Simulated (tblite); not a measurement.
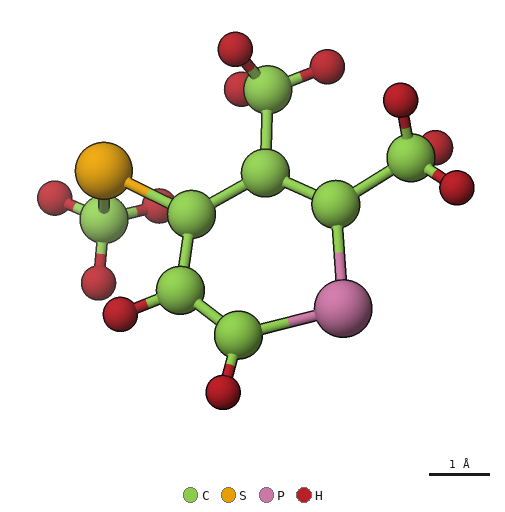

This is the input geometry for a relaxation of C8H11PS. The picture is a ball-and-stick view, seen at a tilt.

All numbers below come from GFN2-xTB geometry optimisation, gas phase (tblite 0.8.0).

```xyz
21

C     3.1478   -0.5937   -0.0471
S     2.1095   -0.1331    1.3680
C     0.7021    0.5403    0.4800
C     0.8435    1.8982    0.0689
C    -0.0970    2.6262   -0.6206
P    -1.6468    1.9174   -1.2794
C    -1.6441    0.2792   -0.3946
C    -2.9151   -0.5059   -0.5125
C    -0.4873   -0.2314    0.2688
C    -0.5437   -1.6396    0.8436
H     4.0563   -1.0639    0.3077
H     2.6069   -1.3033   -0.6873
H     3.4003    0.2974   -0.6176
H     1.7671    2.4129    0.3496
H     0.1077    3.6753   -0.8684
H    -3.2597   -0.8507    0.4805
H    -2.7692   -1.3716   -1.1685
H    -3.7399    0.0788   -0.9383
H    -1.3962   -2.2154    0.4927
H     0.3467   -2.2095    0.5376
H    -0.5977   -1.5905    1.9362
```

### What does the optimiser find from here?

Over 110 geometry steps the energy falls by 54.4 kJ/mol. The atom that moves furthest after the best rigid fit is H21 (0.88 Å). By element the largest moves are H 0.88 Å, S 0.32 Å, C 0.28 Å, P 0.26 Å. Among the contacts that change: P6–C7 1.862 → 1.745 Å, C5–P6 1.827 → 1.730 Å, C3–C4 1.426 → 1.388 Å, C3–C9 1.433 → 1.398 Å. Bond angles that change, for instance: S2–C1–H11 109.6° → 106.0°, H19–C10–H20 105.7° → 109.0°, P6–C7–C9 122.5° → 125.5°. Among other motions, torsion angles change about C9–C10 by about 45°, S2–C3 by about 25°.

History of the run:

```tsv
step	E − E(0), kJ/mol
0	0.00
1	-24.22
2	-34.69
3	-38.23
4	-42.81
5	-44.31
6	-46.88
7	-47.70
8	-48.18
9	-48.33
10	-48.49
15	-49.21
21	-49.73
26	-49.99
31	-50.08
36	-50.16
42	-50.35
47	-50.94
52	-51.89
57	-52.55
63	-52.83
68	-53.08
73	-53.50
78	-53.98
84	-54.19
89	-54.27
94	-54.30
99	-54.33
105	-54.36
110	-54.38
```

Final geometry:

```xyz
21

C     3.2881   -0.3649   -0.1191
S     2.0656   -0.4166    1.2285
C     0.6787    0.3810    0.4242
C     0.8994    1.6746   -0.0281
C    -0.0433    2.4269   -0.6862
P    -1.6587    1.9075   -1.0224
C    -1.6407    0.3133   -0.3118
C    -2.9386   -0.4390   -0.4086
C    -0.5458   -0.2834    0.3090
C    -0.7100   -1.6679    0.8602
H     4.1737   -0.8643    0.2606
H     2.8942   -0.9006   -0.9778
H     3.5253    0.6607   -0.3841
H     1.8704    2.1163    0.1566
H     0.2246    3.4256   -1.0078
H    -3.2978   -0.7254    0.5796
H    -2.8197   -1.3503   -0.9958
H    -3.6965    0.1802   -0.8855
H    -1.0732   -2.3453    0.0886
H     0.2317   -2.0456    1.2472
H    -1.4363   -1.6659    1.6722
```

The end point in the same view:

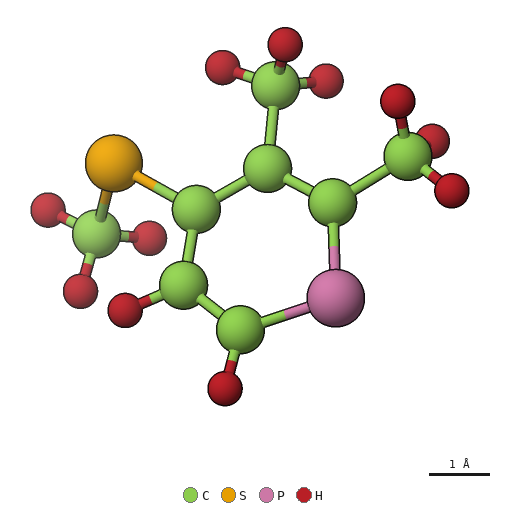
